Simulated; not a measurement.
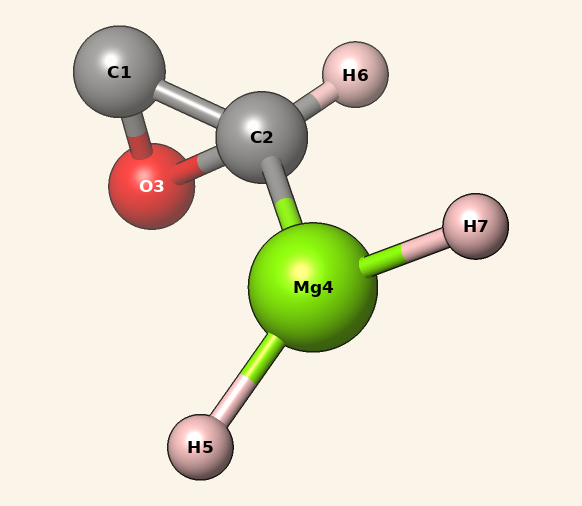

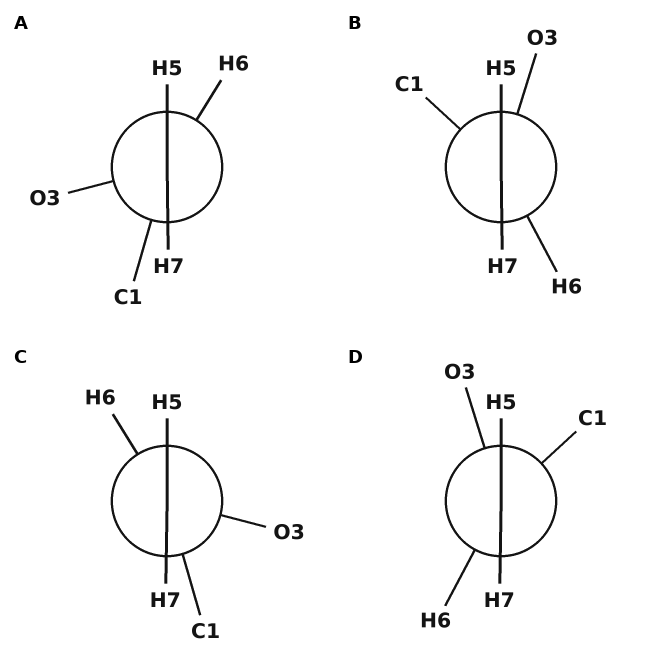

Distant atoms are faded towards the background colour. Bonds that would overlap in a projection are set slightly apart. The species has charge −1 and is a spin singlet. The geometry was computed by an optimisation with PBE-D4/def2-SVPD. No frequency run is at hand to confirm it as a minimum.

Question: Which Newman projection shows the view along Mg4–C2, with Mg4 in front?

Answer: D. The torsion angle H5–Mg4–C2–O3 is −15°, synperiplanar.

Run time: the calculation behind this (7 atoms in its input) needed 2.2 min of wall time on 2 threads of Intel Xeon at 2.7 GHz. The host was shared, and the program was a development build.
